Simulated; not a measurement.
# Atoms in SiTe₂

SiTe₂, cubic, space group Fm3̄m (No. 225), with a = 6.831 Å. This is the relaxed structure, by PBEsol.

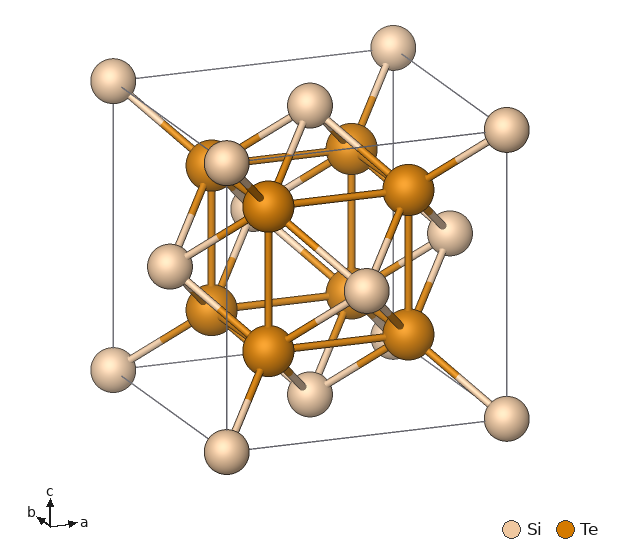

Thin lines mark the conventional cell.

Around each Si lie eight Te, at the corners of a regular cube, 2.96 Å away. Around each Te lie six Te and four Si, four at 2.96 Å and six at 3.42 Å. Taken together, the bonds run through the whole crystal in three dimensions.

The conventional cell holds 4 formula units in 318.7 Å³, which makes a density of 5.90 g/cm³. This arrangement was built for the calculation; it isn't taken from a measured crystal.

Cost of the run (cell relaxation, PBEsol, SiTe2, 3 atoms, k-mesh 10×10×10, cutoff 420 eV): 3.9 s of wall time on 4 threads of Arm Neoverse V2, shared host.
